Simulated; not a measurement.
# Ga2S3: structure and electronic properties, part 2 of 2

Aim: for Ga2S3, find the equilibrium cell.

DFT PBE, scalar-relativistic, plane waves, PAW. Earlier steps stand in the parts before.

**4. Full relaxation**

File input.yaml:

```yaml
crystal:
  lattice:
    - [6.5686017389, 0.0, 0.0]
    - [-3.2843008694, 5.6885759732, 0.0]
    - [0.0, 0.0, 18.3644770992]
  atoms:
    - { symbol: Ga, position: [0.3449685581, 0.3652916846, 0.2163738544] }
    - { symbol: Ga, position: [0.9796768735, 0.3449685581, 0.383040521] }
    - { symbol: Ga, position: [0.6347083154, 0.9796768735, 0.5497071877] }
    - { symbol: Ga, position: [0.6550314419, 0.6347083154, 0.7163738544] }
    - { symbol: Ga, position: [0.0203231265, 0.6550314419, 0.883040521] }
    - { symbol: Ga, position: [0.3652916846, 0.0203231265, 0.0497071877] }
    - { symbol: Ga, position: [0.6726168783, 0.6690168752, 0.379683316] }
    - { symbol: Ga, position: [0.0036000032, 0.6726168783, 0.5463499827] }
    - { symbol: Ga, position: [0.3309831248, 0.0036000032, 0.7130166493] }
    - { symbol: Ga, position: [0.3273831217, 0.3309831248, 0.879683316] }
    - { symbol: Ga, position: [0.9963999968, 0.3273831217, 0.0463499827] }
    - { symbol: Ga, position: [0.6690168752, 0.9963999968, 0.2130166493] }
    - { symbol: S, position: [0.3180495382, 0.3354901739, 0.3439851492] }
    - { symbol: S, position: [0.9825593644, 0.3180495382, 0.5106518159] }
    - { symbol: S, position: [0.6645098261, 0.9825593644, 0.6773184826] }
    - { symbol: S, position: [0.6819504618, 0.6645098261, 0.8439851492] }
    - { symbol: S, position: [0.0174406356, 0.6819504618, 0.0106518159] }
    - { symbol: S, position: [0.3354901739, 0.0174406356, 0.1773184826] }
    - { symbol: S, position: [-0.0008667622, 0.3452847235, 0.174690623] }
    - { symbol: S, position: [0.6538485143, -0.0008667622, 0.3413572897] }
    - { symbol: S, position: [0.6547152765, 0.6538485143, 0.5080239563] }
    - { symbol: S, position: [1.0008667622, 0.6547152765, 0.674690623] }
    - { symbol: S, position: [0.3461514857, 1.0008667622, 0.8413572897] }
    - { symbol: S, position: [0.3452847235, 0.3461514857, 0.0080239563] }
    - { symbol: S, position: [0.6603643612, 0.6752900734, 0.1697070574] }
    - { symbol: S, position: [0.9850742878, 0.6603643612, 0.336373724] }
    - { symbol: S, position: [0.3247099266, 0.9850742878, 0.5030403907] }
    - { symbol: S, position: [0.3396356388, 0.3247099266, 0.6697070574] }
    - { symbol: S, position: [0.0149257122, 0.3396356388, 0.836373724] }
    - { symbol: S, position: [0.6752900734, 0.0149257122, 0.0030403907] }
basis:
  ecutwfc: 420
kpoints:
  mp_grid: { grid: [6, 6, 2] }
hamiltonian:
  xc: pbe
scf:
  occupations: { method: gaussian, width: 0.02 }
output:
  forces: true
  stress: true
  eigenvalues: true
relax:
  adjacent_minimum: "off"
  f_tol: 0.005
  max_steps: 80
  cell: { stress_tol: 0.05 }
```

The run is started by

```
$ dft run input.yaml --threads 8 --pin off --max-ram 22528MiB --backend cpu --events-out ev --progress --plain --runs-dir out
```

The program printed:

```text
Warning: RAYON_NUM_THREADS=8 ignored (pool sized by the plan → 8); use --threads N
Engine: dft, x86_64-unknown-linux-gnu
Pseudopotentials: kind: paw
Pseudopotential: Ga, paw, valence charge 13, recommended cutoff 420 eV (normal), Ga.paw
Pseudopotential: S, paw, valence charge 6, recommended cutoff 420 eV (normal), S.paw
Functional definition: PBE
  parameter kappa = 0.804
  parameter beta = 0.06672455060314922
  exchange = pbe_x(kappa = kappa, mu = beta*pi^2/3)
  correlation = pbe_c(beta = beta)
Crystal: 30 atoms, lattice volume = 686.207 Å³
Basis set: ecut = 420 eV, 13285 PW (Γ), exchange–correlation on 90×90×250 points (8 copies of the dense FFT grid, shifted against one another)
Bands: 162, of which v1, the nominal top of the filled ones, is band 132 counted from 1 (131 counted from 0)
Symmetry: 6 space group operations
Space group: P61 (ITA 169), of the structure as read, at distance tolerance 8.8e-5 Å
k-points: 16 of 72
Non-local potential: Ga, projectors of the file, l = 0: 2, l = 1: 2, l = 2: 3, l = 3: 1
Non-local potential: S, projectors of the file, l = 0: 2, l = 1: 2, l = 2: 2
PAW form: soft (Blöchl's): semilocal exchange-correlation on the pseudo side does not see the compensation charge
PAW one-centre angular grid: Ga, 590 points (default); XC on 64 Gauss nodes
PAW one-centre angular grid: S, 110 points (default); XC on 64 Gauss nodes
Initial density: superposition of atomic densities (neutral atoms: chi_scale 0, normalization atom), corrected by the library's trained network
Initial wavefunctions: pseudopotential atomic-orbital guess
Functional: x = pbe(κ = 0.804, μ = 0.2195149727645171), c = pbe(β = 0.06672455060314922)
SCF iter   1: F=—  HF=-61653.434267 eV  |F-HF|=—  |Δ(HF+E_count)|=         —  Δρ=8.79e-4  dr2=4.70e-3  ethr=1.77e-3  ⟨swp⟩=6.0  Hψ=9797  notcnv=0  defer=30
preconditioner: auto → Resta (q_TF=auto, 2.327 Å⁻¹)  ε∞=3.8  [insulator: Δε(μ)=1.610 eV  Ē_g=13.704 eV  σ=0.020 eV  W_gap=1.00  n_scr=150 (ndim 8)  ℏωp=23.0 eV  f_vac=0.038  D(μ)=0.00/eV (n_scr^D=0)  ε∞_Penn≈3.8]
SCF iter   2: F=—  HF=-61653.439515 eV  |F-HF|=—  |Δ(HF+E_count)|=   5.25e-3  Δρ=4.93e-4  dr2=1.45e-3  ethr=1.78e-6  ⟨swp⟩=2.0  Hψ=5153  notcnv=0  defer=267
SCF iter   3: F=—  HF=-61653.440781 eV  |F-HF|=—  |Δ(HF+E_count)|=   1.27e-3  Δρ=1.31e-4  dr2=1.22e-4  ethr=5.50e-7  ⟨swp⟩=2.0  Hψ=3362  notcnv=0  defer=267
SCF iter   4: F=—  HF=-61653.440795 eV  |F-HF|=—  |Δ(HF+E_count)|=   1.48e-5  Δρ=5.08e-5  dr2=1.87e-5  ethr=4.62e-8  ⟨swp⟩=2.1  Hψ=4244  notcnv=0  defer=267
SCF iter   5: F=—  HF=-61653.440528 eV  |F-HF|=—  |Δ(HF+E_count)|=   2.67e-4  Δρ=2.56e-5  dr2=3.43e-6  ethr=7.07e-9  ⟨swp⟩=2.0  Hψ=4322  notcnv=0  defer=267
SCF iter   6: F=—  HF=-61653.440527 eV  |F-HF|=—  |Δ(HF+E_count)|=   1.01e-6  Δρ=7.80e-6  dr2=4.25e-7  ethr=1.30e-9  ⟨swp⟩=2.0  Hψ=4322  notcnv=0  defer=267
SCF iter   7: F=-61653.440527 eV  HF=-61653.440527 eV  |F-HF|=6.45e-8  |Δ(HF+E_count)|=   2.76e-7  Δρ=2.35e-6  dr2=4.95e-8  ethr=3.79e-11  ⟨swp⟩=9.8  Hψ=13034  notcnv=0
SCF 1 converged in 7 iterations: F = -61653.440527 eV  dr2 = 4.95e-8
relax step   1: F+E_penalty+E_count = -61653.44052749 eV  Δ(F+E_penalty+E_count) = +0.000e0 eV  max|allowed force component| = 3.261e-2 eV/Å  Δτ_max = 0.0000 Å  P = -0.148 GPa  Ω = 686.207 Å³  (7 SCF iters, dr2 threshold 1.00e-7 eV, accepted)
[... 13 lines left out ...]
relax step   2: F+E_penalty+E_count = -61653.44390865 eV  Δ(F+E_penalty+E_count) = -3.381e-3 eV  max|allowed force component| = 3.214e-2 eV/Å  Δτ_max = 0.0106 Å  P = -0.011 GPa  Ω = 683.651 Å³  energy of the carried Pulay correction = +4.393e-4 eV  (6 SCF iters, dr2 threshold 1.97e-7 eV, accepted)
[... 9 lines left out ...]
relax step   3: F+E_penalty+E_count = -61653.44519756 eV  Δ(F+E_penalty+E_count) = -1.289e-3 eV  max|allowed force component| = 2.352e-2 eV/Å  Δτ_max = 0.0052 Å  P = +0.017 GPa  Ω = 683.826 Å³  energy of the carried Pulay correction = +4.093e-4 eV  (5 SCF iters, dr2 threshold 6.46e-8 eV, accepted)
[... 11 lines left out ...]
relax step   4: F+E_penalty+E_count = -61653.44688739 eV  Δ(F+E_penalty+E_count) = -1.690e-3 eV  max|allowed force component| = 1.257e-2 eV/Å  Δτ_max = 0.0176 Å  P = +0.021 GPa  Ω = 684.726 Å³  energy of the carried Pulay correction = +2.544e-4 eV  (7 SCF iters, dr2 threshold 3.46e-8 eV, accepted)
[... 11 lines left out ...]
relax step   5: F+E_penalty+E_count = -61653.44723896 eV  Δ(F+E_penalty+E_count) = -3.516e-4 eV  max|allowed force component| = 2.777e-3 eV/Å  Δτ_max = 0.0107 Å  P = -0.001 GPa  Ω = 685.145 Å³  energy of the carried Pulay correction = +1.824e-4 eV  (7 SCF iters, dr2 threshold 9.87e-9 eV, accepted)
[... 10 lines left out ...]
relax step   6: F+E_penalty+E_count = -61653.44704275 eV  Δ(F+E_penalty+E_count) = +1.962e-4 eV  max|allowed force component| = 2.779e-3 eV/Å  Δτ_max = 0.0000 Å  P = -0.001 GPa  Ω = 685.145 Å³  stress off target by 1.35e-3 GPa  SCF on the basis re-selected at this cell (its energy is not comparable with the rows above)  (5 SCF iters)
basis re-selected at this cell: Δ(F+E_penalty+E_count) = +1.962e-4 eV, ΔP = +0.000 GPa vs the last step (what re-selecting the basis moved, of the pressure what is left beyond the Pulay correction that the steps carried, after the strain that the cell walked since its last selection, with what the two solves' SCF thresholds leave and, on support functions, any second-order correction that the steps lacked; it is no measure of the basis error at this ecutwfc). This SCF's stress stands 1.35e-3 GPa from its target on what of the cell is left free (relax.cell.stress_tol is 5.00e-2 GPa) and its largest allowed force component is 2.78e-3 eV/Å (relax.f_tol is 5.00e-3 eV/Å): within both
SCF converged after 5 iterations
Free energy (F): -61653.447043 eV
Harris-Foulkes:  -61653.447043 eV  (|F-HF|=4.37e-11)
Internal energy: -61653.447043 eV  (E = F + TS)
E sigma→0 (E₀):  -61653.447043 eV
Fermi energy:    5.755556 eV
--- Per-component energies (eV) ---
  E_band       = -1230.828409
  E_kinetic    = 3292.302684
  E_local      = -31079.511442  (includes V_loc(G=0)·N_el)
  E_nonlocal   = 5638.304080
  E_hartree    = 14123.728900
  E_xc         = -2561.256159
  E_vxc        = -2249.513925  (∫ρ·V_xc dr)
  E_paw        = -34704.482930  (= ΣΔE_a)
  E_vpaw       = -5079.866551  (= ΣTr[D̂ρ^β])
  E_aug_tail   = -0.001302  (compensation charges beyond the density's cutoff)
  E_ewald      = -16362.530876
  E_smearing   = -0.000000  (= −TS)
  E_closure    = 0.000000  (closes the sum)
  Σ components = -61653.447043   (vs F -61653.447043, Δ=0.00e0)
--- Forces (eV/Å), atoms counted from 1 ---
  atom   1  Ga    -0.00138335     0.00088633    -0.00191997
  atom   2  Ga    -0.00145926    -0.00075485    -0.00191997
  atom   3  Ga    -0.00007591    -0.00164118    -0.00191997
  atom   4  Ga     0.00138335    -0.00088633    -0.00191997
  atom   5  Ga     0.00145926     0.00075485    -0.00191997
  atom   6  Ga     0.00007591     0.00164118    -0.00191997
  atom   7  Ga    -0.00032421     0.00277868    -0.00022775
  atom   8  Ga    -0.00256851     0.00110857    -0.00022775
  atom   9  Ga    -0.00224430    -0.00167011    -0.00022775
  atom  10  Ga     0.00032421    -0.00277868    -0.00022775
  atom  11  Ga     0.00256851    -0.00110857    -0.00022775
  atom  12  Ga     0.00224430     0.00167011    -0.00022775
  atom  13  S      0.00051214     0.00035137     0.00114711
  atom  14  S     -0.00004823     0.00061921     0.00114711
  atom  15  S     -0.00056037     0.00026784     0.00114711
  atom  16  S     -0.00051214    -0.00035137     0.00114711
  atom  17  S      0.00004823    -0.00061921     0.00114711
  atom  18  S      0.00056037    -0.00026784     0.00114711
  atom  19  S      0.00029941    -0.00178728     0.00081201
  atom  20  S      0.00169753    -0.00063434     0.00081201
  atom  21  S      0.00139812     0.00115293     0.00081201
  atom  22  S     -0.00029941     0.00178728     0.00081201
  atom  23  S     -0.00169753     0.00063434     0.00081201
  atom  24  S     -0.00139812    -0.00115293     0.00081201
  atom  25  S     -0.00189863    -0.00017350     0.00018875
  atom  26  S     -0.00079906    -0.00173102     0.00018875
  atom  27  S      0.00109957    -0.00155751     0.00018875
  atom  28  S      0.00189863     0.00017350     0.00018875
  atom  29  S      0.00079906     0.00173102     0.00018875
  atom  30  S     -0.00109957     0.00155751     0.00018875
  max |Σ_I F_I| component: 8.85e-7 eV/Å
--- Stress (GPa, compression-positive) ---
       -0.001352       0.000000      -0.000000
       -0.000000      -0.001352       0.000000
       -0.000000       0.000000      -0.001061
  P = ⅓ Tr σ = -0.0013 GPa (-0.013 kbar)
--- Band table (eV; the first three rows and the last of 16) ---
  k-point 0: bands = ["-9.9741", "-9.9629", "-9.9629", "-9.9577", "-9.9577", "-9.9545", "-9.9466", "-9.9432", "-9.9432", "-9.9258", "-9.9258", "-9.9200", "-9.8736", "-9.8581", "-9.8581", "-9.7941", "-9.7941", "-9.7426", "-9.7343", "-9.7343", "-9.7324", "-9.7264", "-9.7263", "-9.7263", "-9.7245", "-9.7222", "-9.7222", "-9.7159", "-9.7159", "-9.7138", "-9.6977", "-9.6931", "-9.6931", "-9.6842", "-9.6842", "-9.6807", "-9.6516", "-9.6508", "-9.6477", "-9.6477", "-9.6477", "-9.6477", "-9.6432", "-9.6422", "-9.6422", "-9.6409", "-9.6409", "-9.6370", "-9.6366", "-9.6366", "-9.6357", "-9.6357", "-9.6345", "-9.6307", "-9.6255", "-9.6255", "-9.6249", "-9.6228", "-9.6228", "-9.6183", "-8.8658", "-8.5356", "-8.5356", "-7.7802", "-7.7802", "-7.2673", "-7.1217", "-7.1202", "-7.1202", "-7.1034", "-7.1034", "-7.0890", "-6.5062", "-6.4532", "-6.4532", "-6.4249", "-6.4249", "-6.4150", "-2.0071", "-1.9113", "-1.8354", "-1.8354", "-1.7729", "-1.7729", "-1.6583", "-0.7653", "-0.7653", "0.4601", "0.6028", "0.6587", "0.6587", "0.7666", "0.7666", "0.9309", "0.9664", "0.9664", "1.4499", "1.4499", "1.4634", "1.4634", "1.7078", "1.7078", "1.7495", "1.7522", "1.7522", "1.9860", "2.0528", "2.2457", "2.4177", "2.4177", "2.4496", "2.4496", "2.5157", "2.9784", "3.2142", "3.2142", "3.4114", "3.6276", "3.6276", "3.6605", "3.7367", "3.7367", "3.9400", "3.9400", "3.9962", "4.1364", "4.2611", "4.3165", "4.3165", "4.5537", "4.5537", "4.9257", "6.5854", "7.2380", "7.4921", "7.4921", "7.6110", "7.6110", "7.8942", "8.1779", "8.4737", "8.5030", "8.5030", "8.6993", "8.6993", "8.7145", "9.4183", "9.4183", "9.6631", "9.6631", "10.0609", "10.1049", "10.1049", "10.4551", "10.4973", "10.4973", "10.5460", "10.5644", "10.5644", "10.7712", "10.8419", "10.8419"]
[... 3 lines left out ...]
--- Relaxed structure (5 steps of the walk, 5 accepted, 1 SCFs on fresh bases) ---
  F+E_penalty+E_count = -61653.44704275 eV   max|allowed force component| = 2.779e-3 eV/Å   (the final SCF, on the basis selected at the relaxed cell)
  cell:  # Å, volume = 685.1445 Å³
    - [6.573399873417874, -2.8888646512403125e-11, 2.4292943625823752e-30]
    - [-3.286699936683919, 5.692731279627736, -4.788808234552645e-19]
    - [-2.9405966526406607e-33, -1.5459749429341952e-18, 18.30928777595297]
  atoms:
    - { symbol: Ga, position: [0.34566236584036253, 0.36687657150134667, 0.2168107876590549] }
    - { symbol: Ga, position: [0.9787857943390157, 0.3456623658403625, 0.3834774543257216] }
    - { symbol: Ga, position: [0.6331234284986531, 0.9787857943390156, 0.5501441209923882] }
    - { symbol: Ga, position: [0.6543376341596374, 0.633123428498653, 0.7168107876590548] }
    - { symbol: Ga, position: [0.02121420566098431, 0.6543376341596373, 0.8834774543257218] }
    - { symbol: Ga, position: [0.3668765715013468, 0.021214205660984274, 0.05014412099238827] }
    - { symbol: Ga, position: [0.6728787330595065, 0.6686807784333438, 0.38022133489782756] }
    - { symbol: Ga, position: [0.0041979546261627365, 0.6728787330595064, 0.5468880015644944] }
    - { symbol: Ga, position: [0.33131922156665616, 0.004197954626162783, 0.7135546682311609] }
    - { symbol: Ga, position: [0.32712126694049337, 0.33131922156665616, 0.8802213348978275] }
    - { symbol: Ga, position: [0.9958020453738371, 0.32712126694049337, 0.046888001564494235] }
    - { symbol: Ga, position: [0.668680778433344, 0.9958020453738372, 0.21355466823116095] }
    - { symbol: S, position: [0.3168973483085685, 0.3361193063842321, 0.34432824410264096] }
    - { symbol: S, position: [0.9807780419243363, 0.3168973483085684, 0.5109949107693078] }
    - { symbol: S, position: [0.6638806936157677, 0.980778041924336, 0.6776615774359745] }
    - { symbol: S, position: [0.6831026516914314, 0.6638806936157678, 0.8443282441026412] }
    - { symbol: S, position: [0.019221958075663736, 0.6831026516914314, 0.010994910769307711] }
    - { symbol: S, position: [0.3361193063842322, 0.019221958075663605, 0.17766157743597438] }
    - { symbol: S, position: [-0.0018405033172706475, 0.3444102844163296, 0.1750279469172024] }
    - { symbol: S, position: [0.6537492122663995, -0.001840503317270688, 0.34169461358386904] }
    - { symbol: S, position: [0.6555897155836703, 0.6537492122663997, 0.5083612802505357] }
    - { symbol: S, position: [1.0018405033172708, 0.6555897155836705, 0.6750279469172024] }
    - { symbol: S, position: [0.34625078773360035, 1.0018405033172706, 0.841694613583869] }
    - { symbol: S, position: [0.34441028441632965, 0.34625078773360024, 0.008361280250535725] }
    - { symbol: S, position: [0.6567105064857923, 0.6759503393764926, 0.16805168638994075] }
    - { symbol: S, position: [0.9807601671092996, 0.6567105064857922, 0.33471835305660735] }
    - { symbol: S, position: [0.32404966062350726, 0.9807601671092995, 0.5013850197232739] }
    - { symbol: S, position: [0.3432894935142076, 0.32404966062350726, 0.6680516863899407] }
    - { symbol: S, position: [0.01923983289070036, 0.3432894935142076, 0.8347183530566074] }
    - { symbol: S, position: [0.6759503393764928, 0.01923983289070031, 0.001385019723274043] }
```

It took 2.7 min on 8 threads of Intel Xeon Platinum 8259CL at 2.50GHz (Skylake/Cascade Lake), shared host; peak memory 4.5 GiB.

Step by step:

| step | E - E(step 1) (eV/cell) | largest force component (eV/Å) | pressure (GPa) | volume (Å³) |
| --- | --- | --- | --- | --- |
| 1 | 0.0000 | 0.0326 | -0.15 | 686.21 |
| 2 | -0.0034 | 0.0321 | -0.01 | 683.65 |
| 3 | -0.0047 | 0.0235 | 0.02 | 683.83 |
| 4 | -0.0064 | 0.0126 | 0.02 | 684.73 |
| 5 | -0.0067 | 0.0028 | 0.00 | 685.14 |
| 6 | -0.0065 | 0.0028 | 0.00 | 685.14 |

Step 1 is the start. Step 6 repeats the geometry before it on a plane-wave basis chosen anew for that cell, so its energy need not be comparable with the rows above.

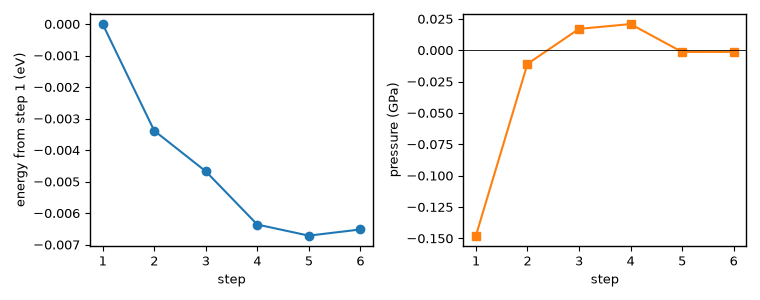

Energy and pressure along the relaxation.

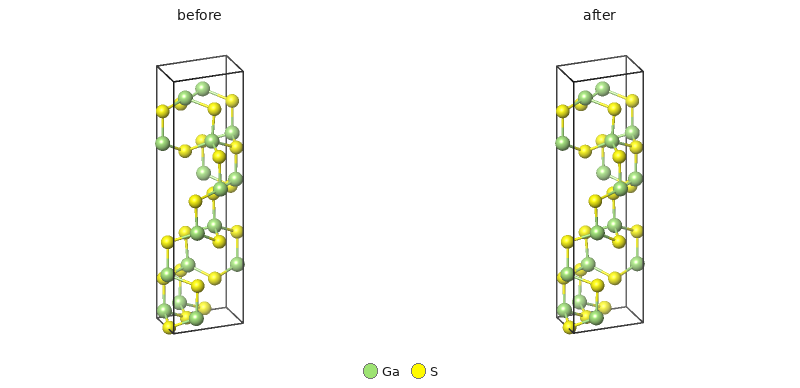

The structure before (left) and after (right) the relaxation, drawn at the same scale. The change is too small to see at this scale.

|  | before | after | change |
| --- | --- | --- | --- |
| a (Å) | 6.569 | 6.573 | +0.1 % |
| b (Å) | 6.569 | 6.573 | +0.1 % |
| c (Å) | 18.364 | 18.309 | -0.3 % |
| volume (Å³/atom) | 22.87 | 22.84 | -0.2 % |
| shortest distance (Å) | 2.226 | 2.225 | 0.0 % |
| space group (0.01 Å) | P6_1 | P6_1 | same |

The run keeps the 6 symmetry operations of the start, so it could not have lowered the symmetry.

**5. Outcome**

This closing draws on all 2 parts. Changes of volume or cell count from the first structure of part 1.

| quantity | value |
| --- | --- |
| relaxed cell | a = 6.573 Å, b = 6.573 Å, c = 18.309 Å, α = 90.00°, β = 90.00°, γ = 120.00° |
| space group (0.01 Å) | P6_1 (No. 169) |
| volume | 22.84 Å³/atom |
| formation energy (elements from runs with the same settings, not shown) | -0.67 eV/atom |

Relaxation raised the volume by 6.6 %.
